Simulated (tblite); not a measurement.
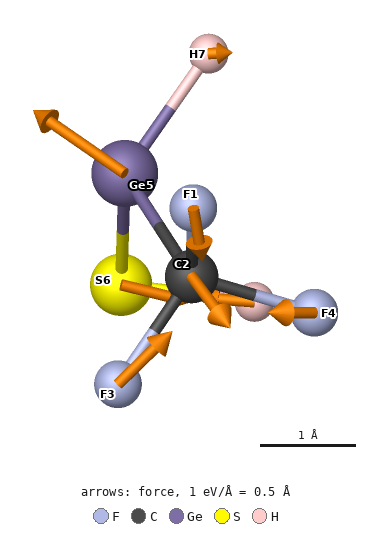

Starting geometry of CH2F3GeS (multiplicity 2) with the computed forces as orange arrows. A ball-and-stick model, seen from a free direction.

All numbers below come from tblite 0.8.0, GFN2-xTB geometry optimisation, gas phase. 

Question: Is this structure relaxed? If not, where do the atoms go?

Answer: It isn't relaxed: the largest force vector, on the Ge atom, is 2.67 eV/Å. The final displacements follow the starting forces only in part (cosine between the two patterns 0.39). The atom that moves furthest after the best rigid fit is the S atom (0.99 Å). By element the largest moves are S 0.99 Å, H 0.97 Å, Ge 0.23 Å, F 0.15 Å, C 0.08 Å. Some distances before and after: C–Ge 1.936 → 2.097 Å, H–S 1.415 → 1.331 Å, C–F 1.383 → 1.342 Å, C–F 1.366 → 1.339 Å. Among the angles between lasting bonds that change: S–Ge–H 109.6° → 98.2°, C–Ge–H 109.9° → 98.7°, C–Ge–S 109.9° → 102.2°. Among other motions, groups turn about Ge–S by about 100°, C–Ge by about 20°. Over 77 geometry steps the energy falls by 65.9 kJ/mol. The run took 0.29 s on 1 thread of Arm Neoverse V2 (shared host).
